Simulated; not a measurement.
# Band gap in an electric field: Ga₂Se₂ bilayer, AA'

Runs of a Ga₂Se₂ bilayer, AA', by PBE; each point is a run of its own.

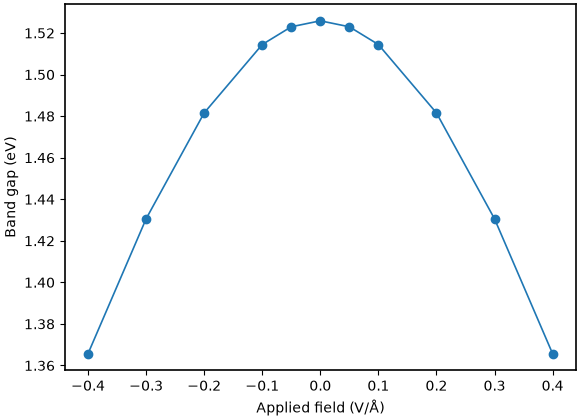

Without a field the gap is 1.53 eV; at -0.4 V/Å it is 1.37 eV.

| Applied field (V/Å) | Band gap (eV) |
| --- | --- |
| −0.4 | 1.37 |
| −0.3 | 1.43 |
| −0.2 | 1.48 |
| −0.1 | 1.51 |
| −0.05 | 1.52 |
| 0 | 1.53 |
| 0.05 | 1.52 |
| 0.1 | 1.51 |
| 0.2 | 1.48 |
| 0.3 | 1.43 |
| 0.4 | 1.37 |

Unless a measurement is named, the values are calculated.

Wall times in the study that this comes from, which may hold more runs than are used here (PBE-D3(BJ), GaSe, 8 atoms, k-mesh 12×12×1, cutoff 420 eV), all on 4 threads of Arm Neoverse V1, shared host:

| run | runs | wall time |
| --- | --- | --- |
| SCF, bands and DOS | 1 | 44 s |
| SCF and bands | 10 | 45 to 50 s each |
